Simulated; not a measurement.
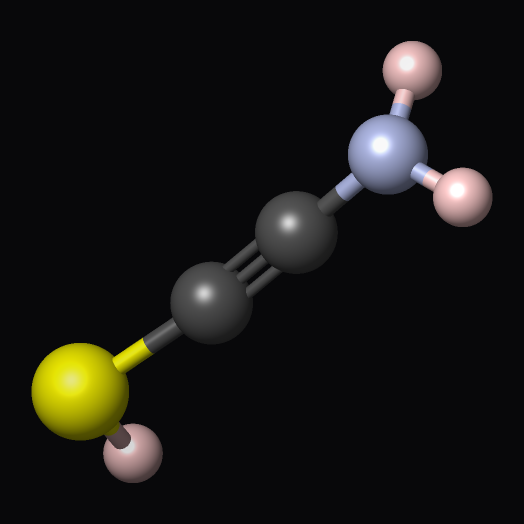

A ball-and-stick model of a molecule. Colours: nitrogen light blue, carbon dark grey, sulfur yellow, hydrogen pink.

Computed geometry: PBE0-D4/def2-TZVP optimisation. No frequency run is at hand to confirm it as a minimum.

Describe the molecule.

Formula C₂H₃NS. SMILES: `NC#CS`. It has no ring. Among its groups: alkyne, thiol. Coordination, clear cases only: 1 C linear; 1 S bent.

Cost: the PBE0-D4/def2-TZVP relaxation behind this (7 atoms in its input) needed 26 s (wall time) on 2 threads of Arm Neoverse V2. The host was shared, and the program was a development build.
